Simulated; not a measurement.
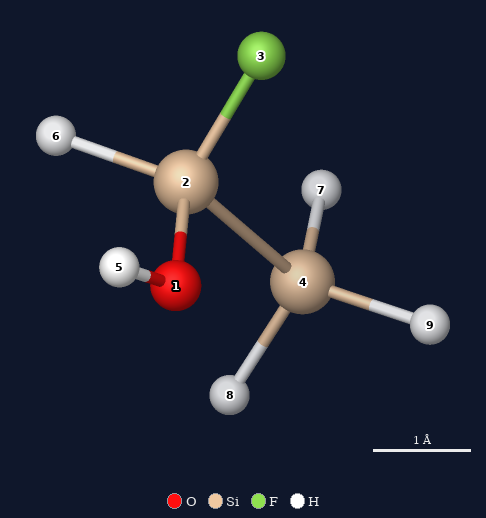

The input geometry (ball-and-stick view, seen at a tilt; atoms are numbered from 1 in the order of the input). Bond lengths as drawn: F–Si 1.60 Å, H–O 0.96 Å, H–Si 1.49 Å, O–Si 1.64 Å and Si–Si 2.34 Å.

## Run report: Si$_{2}$H$_{5}$OF (charge +1), geometry relaxation

System: Si$_{2}$H$_{5}$OF, charge +1, multiplicity 2.
Method: B3LYP/def2-SVP, UKS.

The geometry comes from this level: PBE0-D4/def2-TZVP. Figures and captions count atoms from 1; the log counts them from 0 in places.

### The input
```yaml
crystal:
  periodic: [false, false, false]
  atoms:
    - {symbol: O, position_ang: [-0.392500, -0.610800, 1.768100]}
    - {symbol: Si, position_ang: [-0.831500, -0.160600, 0.257700]}
    - {symbol: F, position_ang: [-1.775600, 1.133800, 0.319400]}
    - {symbol: Si, position_ang: [1.135000, 0.371100, -0.891700]}
    - {symbol: H, position_ang: [-1.050500, -1.005600, 2.343000]}
    - {symbol: H, position_ang: [-1.664600, -1.215400, -0.380600]}
    - {symbol: H, position_ang: [0.798700, 0.860600, -2.255200]}
    - {symbol: H, position_ang: [1.981700, -0.845200, -1.013900]}
    - {symbol: H, position_ang: [1.887800, 1.425600, -0.163800]}
basis:
  gaussian: {orbitals: def2-SVP}
total_charge: 1
magnetization: {spin_polarized: true, initial_magnetization: 1}
hamiltonian: {xc: {name: B3LYP}}
relax: {}
```

Machine: 1 thread of Arm Neoverse V1, 24 GiB of memory available, shared host.

Launched with:
```bash
dft run input.yaml --threads 1 --pin off --max-ram 3480MiB --events-out events.jsonl --progress --plain --runs-dir runs
```

### The program's output
```
The last accepted step is kept in runs//last_step.txt (removed where the run ends without a failure and the disk answers)
Functional definition: B3LYP
  name "B3LYP"
  parameter a0 = 0.2
  parameter ax = 0.72
  parameter ac = 0.81
  exchange = (1 - a0 - ax)*slater_x + ax*b88_x + a0*exact_x
  correlation = (1 - ac)*vwn_rpa_c + ac*lyp_c
893 factors; integrals over basis functions are off by at most 4.4e-4 eV
mean field evaluation 1: about -20571.9183 eV, gradient 6.2e1 eV
mean field evaluation 2: about -20511.7315 eV, gradient 1.3e2 eV
mean field evaluation 4: about -20584.3996 eV, gradient 1.3e1 eV
mean field evaluation 8: about -20585.0396 eV, gradient 2.0e-1 eV
mean field evaluation 16: about -20585.0400 eV, gradient 4.1e-4 eV
mean field -20585.04004097 eV, -756.4862684642 hartree, gradient 5.8e-5 eV, S^2 0.754733; 2 other end points of the search recorded, 0 dependent functions left out
the calculation of the forces begins
reference -20585.04027424 eV, -756.4862770370 hartree; 25, 24 occupied and 64, 65 virtual orbitals, 893 factors
relax step   1: F+E_penalty+E_count = -20585.04004097 eV  Δ(F+E_penalty+E_count) = +0.000e0 eV  max|allowed force component| = 2.758e0 eV/Å  Δτ_max = 0.0000 Å  (47 SCF iters, accepted)
these checks for a lower state are left out or cut short: starts, cluster_reference, orbital_swaps, neighbouring_geometries, increment
893 factors; integrals over basis functions are off by at most 4.1e-4 eV
mean field evaluation 32: about -20585.6807 eV, gradient 1.0e-4 eV
mean field -20585.68073000 eV, -756.5098133518 hartree, gradient 1.6e-5 eV, S^2 0.753170; 0 other end points of the search recorded, 0 dependent functions left out
[... from here on the field's lines of each further geometry are left out, up to the last ...]
relax step   2: F+E_penalty+E_count = -20585.68073000 eV  Δ(F+E_penalty+E_count) = -6.407e-1 eV  max|allowed force component| = 1.310e0 eV/Å  Δτ_max = 0.1962 Å  (35 SCF iters, accepted)
relax step   3: F+E_penalty+E_count = -20585.79543111 eV  Δ(F+E_penalty+E_count) = -1.147e-1 eV  max|allowed force component| = 2.337e0 eV/Å  Δτ_max = 0.2000 Å  (32 SCF iters, accepted)
relax step   4: F+E_penalty+E_count = -20585.88787484 eV  Δ(F+E_penalty+E_count) = -9.244e-2 eV  max|allowed force component| = 1.466e0 eV/Å  Δτ_max = 0.1695 Å  (32 SCF iters, accepted)
relax step   5: F+E_penalty+E_count = -20585.93353592 eV  Δ(F+E_penalty+E_count) = -4.566e-2 eV  max|allowed force component| = 2.618e-1 eV/Å  Δτ_max = 0.1166 Å  (31 SCF iters, accepted)
relax step   6: F+E_penalty+E_count = -20585.98096992 eV  Δ(F+E_penalty+E_count) = -4.743e-2 eV  max|allowed force component| = 2.341e-1 eV/Å  Δτ_max = 0.1301 Å  (32 SCF iters, accepted)
relax step   7: F+E_penalty+E_count = -20585.98777937 eV  Δ(F+E_penalty+E_count) = -6.809e-3 eV  max|allowed force component| = 8.362e-1 eV/Å  Δτ_max = 0.0957 Å  (31 SCF iters, accepted)
relax step   8: F+E_penalty+E_count = -20586.02892889 eV  Δ(F+E_penalty+E_count) = -4.115e-2 eV  max|allowed force component| = 1.909e-1 eV/Å  Δτ_max = 0.2000 Å  (33 SCF iters, accepted)
relax step   9: F+E_penalty+E_count = -20586.02142734 eV  Δ(F+E_penalty+E_count) = +7.502e-3 eV  max|allowed force component| = 2.920e-1 eV/Å  Δτ_max = 0.1204 Å  (30 SCF iters, rejected (line search))
relax step  10: F+E_penalty+E_count = -20586.03781654 eV  Δ(F+E_penalty+E_count) = -8.888e-3 eV  max|allowed force component| = 5.938e-2 eV/Å  Δτ_max = 0.0552 Å  (31 SCF iters, accepted)
relax step  11: F+E_penalty+E_count = -20586.00114008 eV  Δ(F+E_penalty+E_count) = +3.668e-2 eV  max|allowed force component| = 1.454e0 eV/Å  Δτ_max = 0.0884 Å  (29 SCF iters, rejected (line search))
relax step  12: F+E_penalty+E_count = -20586.03868906 eV  Δ(F+E_penalty+E_count) = -8.725e-4 eV  max|allowed force component| = 5.506e-2 eV/Å  Δτ_max = 0.0314 Å  (28 SCF iters, accepted)
the calculation of the forces begins
reference -20586.03918288 eV, -756.5229862524 hartree; 25, 24 occupied and 64, 65 virtual orbitals, 893 factors
relax step  13: F+E_penalty+E_count = -20586.03894488 eV  Δ(F+E_penalty+E_count) = -2.558e-4 eV  max|allowed force component| = 6.800e-3 eV/Å  Δτ_max = 0.0164 Å  (28 SCF iters, accepted)
```

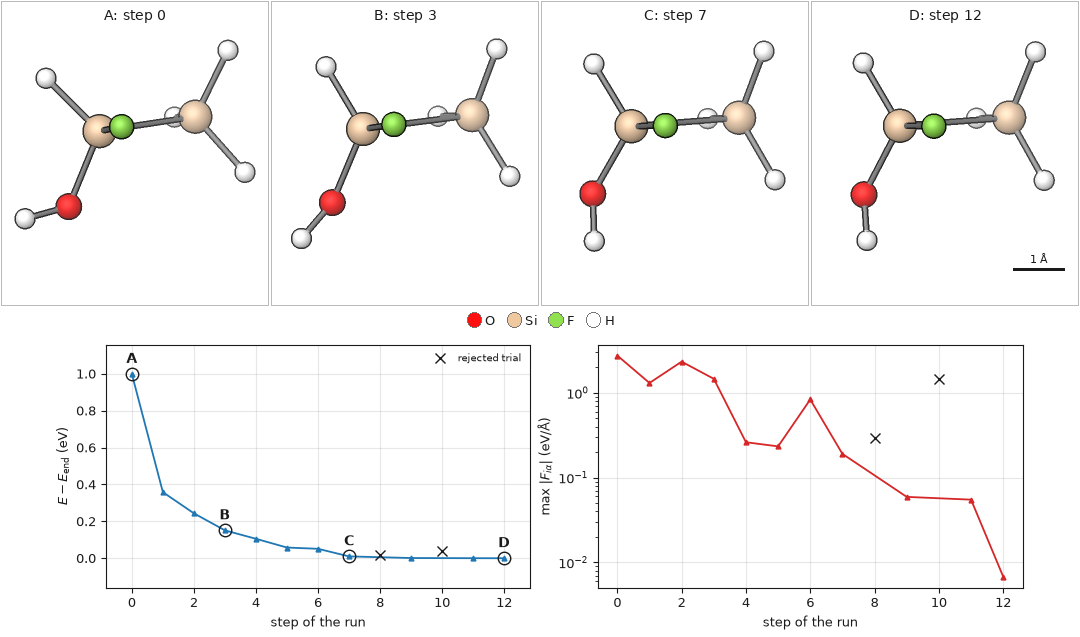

Frames of the relaxation (ball-and-stick view, seen at a tilt) above the curves, on which the letters mark them (the first geometry is step 0 here and step 1 in the log).

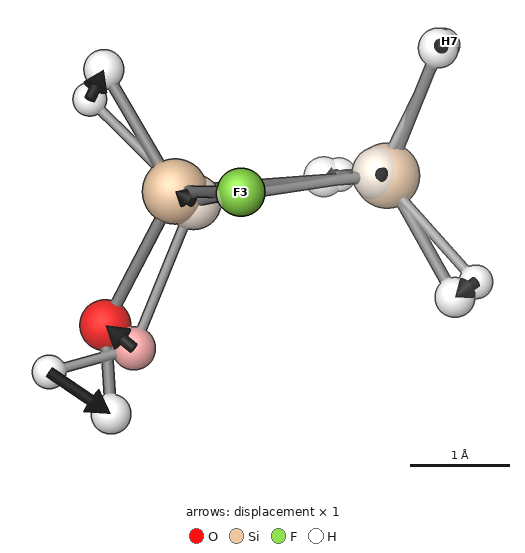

Start (faint) and end (solid) with the displacements as black arrows, at true length (ball-and-stick view, seen at a tilt). The two geometries are laid on each other by the best rigid fit. Over 12 geometry steps the energy falls by 0.999 eV. The largest force component goes from 2.8 to 0.0068 eV/Å. The line search rejected the trial steps at points 8, 10 (counted from 0) and went back. The largest move after the best rigid fit is that of H5, 0.76 Å. Largest moves by element: H 0.76 Å, O 0.38 Å, Si 0.23 Å, F 0.05 Å. Among the contacts that change: Si2–Si4 2.339 → 2.642 Å, O1–Si2 1.636 → 1.608 Å, O1–H5 0.959 → 0.971 Å, Si2–H6 1.488 → 1.477 Å. Among the angles that change: Si4–Si2–H6 114.9° → 101.7°, Si2–Si4–H9 110.3° → 98.9°, Si2–Si4–H7 109.6° → 98.2°. (Atoms are counted from 1 in the order of the input.)

```
893 factors; integrals over basis functions are off by at most 5.2e-4 eV
mean field -20586.03894488 eV, -756.5229775061 hartree, gradient 2.0e-5 eV, S^2 0.752302; 1 other end points of the search recorded, 0 dependent functions left out
the calculation of the forces begins
reference -20586.03918288 eV, -756.5229862524 hartree; 25, 24 occupied and 64, 65 virtual orbitals, 893 factors
Total energy: -20586.03918288 eV, -756.5229862524 hartree
Atom 0 at    -0.589274    -0.919362     1.627571 Å, force    -0.002601     0.005707    -0.004661 eV/Å
Atom 1 at    -1.044824    -0.258862     0.233759 Å, force    -0.004903    -0.002385     0.006800 eV/Å
Atom 2 at    -1.754206     1.168582     0.290111 Å, force     0.002424    -0.004941    -0.001577 eV/Å
Atom 3 at     1.250253     0.379797    -0.908253 Å, force     0.004645     0.000742     0.001040 eV/Å
Atom 4 at    -0.510791    -0.518558     2.508387 Å, force     0.000214    -0.001371    -0.000231 eV/Å
Atom 5 at    -1.606891    -1.216357    -0.739659 Å, force    -0.000326     0.001793     0.001897 eV/Å
Atom 6 at     0.711833     0.907978    -2.183126 Å, force    -0.002569     0.003575    -0.003425 eV/Å
Atom 7 at     1.896763    -0.951262    -0.934507 Å, force     0.003120    -0.002692    -0.000234 eV/Å
Atom 8 at     1.735638     1.361545     0.088717 Å, force    -0.000004    -0.000428     0.000391 eV/Å
Dipole moment:     0.447103    -0.141599    -0.083275 e Å
```

### Trajectory as extended XYZ (Å, eV, eV/Å), 11 of the 13 frames kept, from step=1 to step=13
```
9
Properties=species:S:1:pos:R:3:forces:R:3 step=1 energy=-20585.04004
O    -0.3925   -0.6108    1.7681    0.3487   0.1717  -1.6114
Si   -0.8315   -0.1606    0.2577   -1.7621  -0.0047   2.7579
F    -1.7756    1.1338    0.3194    0.3189   0.1605  -0.4299
Si    1.1350    0.3711   -0.8917    2.6592   0.6596  -1.8101
H    -1.0505   -1.0056    2.3430   -0.2580  -0.1989   0.8900
H    -1.6646   -1.2154   -0.3806    0.1635  -0.4257  -0.7441
H     0.7987    0.8606   -2.2552   -0.5981  -0.0538   0.0944
H     1.9817   -0.8452   -1.0139   -0.4117  -0.3817   0.3220
H     1.8878    1.4256   -0.1638   -0.4603   0.0730   0.5311
9
Properties=species:S:1:pos:R:3:forces:R:3 step=2 energy=-20585.68073
O    -0.3519   -0.6385    1.7566   -0.3615  -0.0632  -0.6089
Si   -0.8420   -0.1715    0.2765   -1.3097  -0.3510   1.1481
F    -1.6862    1.1967    0.2897    0.3376  -0.1942  -0.2405
Si    1.2355    0.3922   -0.9759    0.8443   0.3085  -0.3141
H    -1.0027   -0.9495    2.4172    0.3789   0.1459   0.0697
H    -1.5732   -1.2294   -0.5389    0.4599   0.3442  -0.0446
H     0.6475    0.8672   -2.2812    0.1798  -0.1765   0.4188
H     1.9000   -0.9664   -0.9448   -0.2530   0.4660  -0.0256
H     1.7614    1.4527   -0.0162   -0.2761  -0.4797  -0.4030
9
Properties=species:S:1:pos:R:3:forces:R:3 step=3 energy=-20585.79543
O    -0.3821   -0.6948    1.7302    0.1405  -0.3699   1.0312
Si   -1.0118   -0.2076    0.3760    0.3906  -0.2217  -2.3372
F    -1.6792    1.2187    0.2684   -0.4443   0.4484   0.1540
Si    1.2528    0.3894   -0.9948   -0.1113  -0.0207   0.1661
H    -0.9134   -0.8765    2.5132    0.0918  -0.1119   0.6673
H    -1.4893   -1.2035   -0.6368   -0.1206   0.2558   0.3601
H     0.6996    0.8691   -2.2791   -0.0188   0.0063  -0.0075
H     1.8978   -0.9425   -0.9785    0.0210   0.0035  -0.0030
H     1.7140    1.4012   -0.0155    0.0511   0.0103  -0.0309
9
Properties=species:S:1:pos:R:3:forces:R:3 step=5 energy=-20585.93354
O    -0.3973   -0.6995    1.6705   -0.2618  -0.1410  -0.2181
Si   -1.0102   -0.2068    0.2698    0.1440   0.0583   0.2165
F    -1.7747    1.1938    0.2580    0.0032  -0.0825  -0.0073
Si    1.2623    0.3857   -0.9436    0.0071   0.0212   0.0226
H    -0.7696   -0.8304    2.5576    0.0997   0.1296   0.0071
H    -1.5682   -1.1950   -0.6823    0.0063   0.0025   0.0205
H     0.6862    0.8634   -2.2192   -0.0040   0.0221  -0.0473
H     1.8872   -0.9553   -0.9360    0.0051  -0.0160   0.0044
H     1.7729    1.3975    0.0081    0.0005   0.0058   0.0016
9
Properties=species:S:1:pos:R:3:forces:R:3 step=6 energy=-20585.98097
O    -0.4794   -0.7995    1.6567   -0.0577  -0.2341   0.0496
Si   -1.0090   -0.2158    0.2696    0.0303   0.0887  -0.0499
F    -1.7691    1.1844    0.2808   -0.0323   0.0197   0.0225
Si    1.2608    0.3952   -0.9447   -0.0353  -0.0195  -0.0356
H    -0.7238   -0.7541    2.5933    0.0669   0.1570  -0.0001
H    -1.5491   -1.1865   -0.7047   -0.0018  -0.0340  -0.0439
H     0.7016    0.8692   -2.2323   -0.0018   0.0018   0.0134
H     1.8739   -0.9522   -0.9280    0.0178   0.0015   0.0103
H     1.7825    1.4128   -0.0077    0.0139   0.0190   0.0338
9
Properties=species:S:1:pos:R:3:forces:R:3 step=7 energy=-20585.98778
O    -0.4929   -0.8296    1.6296   -0.2446  -0.1292   0.7048
Si   -1.0329   -0.2410    0.2426    0.1461   0.2551   0.1402
F    -1.7432    1.1897    0.2647   -0.0384  -0.1235   0.0087
Si    1.2513    0.3964   -0.9209   -0.0175  -0.0336  -0.0257
H    -0.6464   -0.6979    2.5947    0.1526   0.0516  -0.8362
H    -1.5867   -1.2006   -0.7327   -0.0244  -0.0329   0.0041
H     0.6914    0.8745   -2.2053    0.0007   0.0125  -0.0232
H     1.8680   -0.9482   -0.9053    0.0318  -0.0186  -0.0079
H     1.7799    1.4102    0.0158   -0.0062   0.0187   0.0352
9
Properties=species:S:1:pos:R:3:forces:R:3 step=8 energy=-20586.02893
O    -0.6418   -0.9102    1.6295    0.1460  -0.1292   0.0830
Si   -1.0336   -0.2301    0.2355   -0.1909  -0.1280  -0.0625
F    -1.7530    1.1904    0.2683    0.0244   0.0967  -0.0073
Si    1.2531    0.3785   -0.9074    0.0470  -0.0058  -0.0598
H    -0.4935   -0.5866    2.5296   -0.0306   0.0889   0.0517
H    -1.5980   -1.2047   -0.7219    0.0257   0.0442  -0.0529
H     0.6926    0.8744   -2.1871    0.0005   0.0227   0.0189
H     1.9284   -0.9388   -0.9352   -0.0189   0.0057   0.0295
H     1.7342    1.3806    0.0718   -0.0032   0.0047  -0.0006
9
Properties=species:S:1:pos:R:3:forces:R:3 step=9 energy=-20586.02143 accepted=F
O    -0.5425   -0.8726    1.6291   -0.0693  -0.1377   0.2791
Si   -1.0330   -0.2415    0.2432    0.0483   0.1406  -0.0142
F    -1.7481    1.1843    0.2773   -0.0224  -0.0444   0.0170
Si    1.2524    0.3864   -0.9206   -0.0149  -0.0022  -0.0025
H    -0.5962   -0.6327    2.5721    0.0387   0.0573  -0.2920
H    -1.5849   -1.1972   -0.7392   -0.0042  -0.0141   0.0176
H     0.6928    0.8819   -2.1997    0.0104  -0.0059  -0.0096
H     1.8900   -0.9493   -0.9167    0.0109  -0.0017  -0.0135
H     1.7580    1.3943    0.0373    0.0025   0.0080   0.0181
9
Properties=species:S:1:pos:R:3:forces:R:3 step=11 energy=-20586.00114 accepted=F
O    -0.6434   -0.9588    1.6269    0.4058   0.8365   1.4540
Si   -1.0479   -0.2607    0.2349   -0.0571  -0.1554  -0.1635
F    -1.7266    1.1804    0.2826   -0.0141   0.0565   0.0264
Si    1.2473    0.3751   -0.9057    0.0109   0.0307   0.0328
H    -0.4546   -0.4926    2.4999   -0.3493  -0.7936  -1.3396
H    -1.6084   -1.2100   -0.7504   -0.0091   0.0518   0.0222
H     0.6994    0.9015   -2.1793    0.0225  -0.0234   0.0185
H     1.9132   -0.9483   -0.9225   -0.0104   0.0310  -0.0158
H     1.7097    1.3669    0.0967    0.0009  -0.0340  -0.0350
9
Properties=species:S:1:pos:R:3:forces:R:3 step=12 energy=-20586.03869
O    -0.5841   -0.9211    1.6202    0.0132  -0.0104   0.0551
Si   -1.0467   -0.2559    0.2320   -0.0027  -0.0202  -0.0201
F    -1.7609    1.1670    0.3050   -0.0137   0.0349  -0.0153
Si    1.2516    0.3797   -0.9068   -0.0010   0.0068   0.0021
H    -0.5084   -0.5226    2.5029   -0.0004  -0.0140  -0.0203
H    -1.6106   -1.2085   -0.7460    0.0043   0.0068   0.0063
H     0.7137    0.8966   -2.1870    0.0032   0.0019   0.0002
H     1.8971   -0.9521   -0.9193    0.0018   0.0003  -0.0036
H     1.7368    1.3704    0.0820   -0.0047  -0.0060  -0.0045
9
Properties=species:S:1:pos:R:3:forces:R:3 step=13 energy=-20586.03895
O    -0.5893   -0.9194    1.6276   -0.0026   0.0057  -0.0047
Si   -1.0448   -0.2589    0.2338   -0.0049  -0.0024   0.0068
F    -1.7542    1.1686    0.2901    0.0024  -0.0049  -0.0016
Si    1.2503    0.3798   -0.9083    0.0046   0.0007   0.0010
H    -0.5108   -0.5186    2.5084    0.0002  -0.0014  -0.0002
H    -1.6069   -1.2164   -0.7397   -0.0003   0.0018   0.0019
H     0.7118    0.9080   -2.1831   -0.0026   0.0036  -0.0034
H     1.8968   -0.9513   -0.9345    0.0031  -0.0027  -0.0002
H     1.7356    1.3615    0.0887    0.0000  -0.0004   0.0004
```

### Key numbers

```json
{"quantity": "outcome", "value": "converged"}
{"quantity": "total energy", "value": "−756.522986 hartree"}
{"quantity": "basis functions", "value": "89"}
{"quantity": "largest force", "value": "0.009 eV/Å"}
{"quantity": "⟨S²⟩", "value": "0.752"}
{"quantity": "SCF solution under orbital rotations", "value": "stable"}
{"quantity": "wall time", "value": "75 s"}
{"quantity": "peak memory", "value": "0.23 GiB"}
```
